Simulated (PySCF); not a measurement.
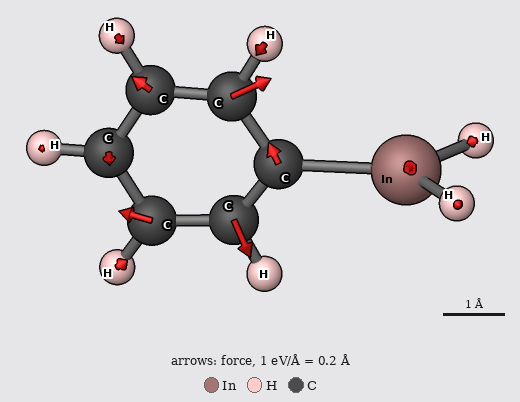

Starting geometry of C6H7In with the computed forces as red arrows. The picture is a ball-and-stick view, seen at a tilt.

The start comes from GFN2-xTB. Its atoms were then displaced at random by about 0.03 Å.

Theory: PBE0-D3(BJ)/def2-SVP geometry optimisation, gas phase (PySCF). 

What follows when this structure is relaxed?

Answer. It isn't relaxed: the largest force vector, on a C atom, is 4.03 eV/Å. The final displacements have little in common with the starting forces (cosine between the two patterns 0.05). The largest moves after the best rigid fit, 1.80 Å, are those of H atoms. Largest moves by element: H 1.80 Å, C 0.26 Å, In 0.09 Å. Some distances before and after: H–In 1.864 → 1.733 Å, H–In 1.674 → 1.734 Å, C–H 1.146 → 1.095 Å, C–C 1.368 → 1.405 Å. Among the angles between lasting bonds that change: H–In–H 111.5° → 122.7°, H–In–C 127.3° → 118.5°, C–C–C 111.9° → 118.0°. Among other motions, torsion angles change about C–In by about 85°. After 20 geometry steps the energy has fallen by 0.663 eV.

Cost: the PBE0-D3(BJ)/def2-SVP geometry optimisation behind this (14 atoms in its input) took 8.3 min on one thread of AMD EPYC, with a peak memory of 0.58 GiB. The host was shared with other jobs, which can slow a run.
